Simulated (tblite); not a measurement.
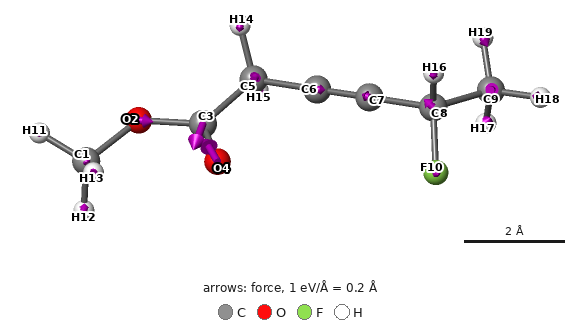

Starting geometry of C7H9FO2 with the computed forces as purple arrows. The picture is a ball-and-stick view, seen from a free direction.

These are results of GFN2-xTB geometry optimisation, gas phase in tblite 0.8.0, not measurements. 

Is this structure relaxed? If not, where do the atoms go?

It isn't relaxed: the largest force vector, on O4, is 4.11 eV/Å. The final displacements have little in common with the starting forces (cosine between the two patterns 0.27). The largest move after the best rigid fit is that of O4, 2.53 Å. Largest moves by element: O 2.53 Å, H 1.41 Å, F 1.23 Å, C 0.82 Å. Some distances before and after: C3–O4 1.260 → 1.200 Å, O2–C3 1.392 → 1.334 Å, C5–H15 1.131 → 1.091 Å, C3–C5 1.492 → 1.522 Å. Among the angles between lasting bonds that change: H14–C5–H15 105.0° → 110.6°, F10–C8–H16 110.9° → 105.5°, O2–C3–C5 115.6° → 110.5°. Among other motions, groups turn about C3–C5 by about 95°, C1–O2 by about 75°. Over 201 geometry steps the energy falls by 0.555 eV.
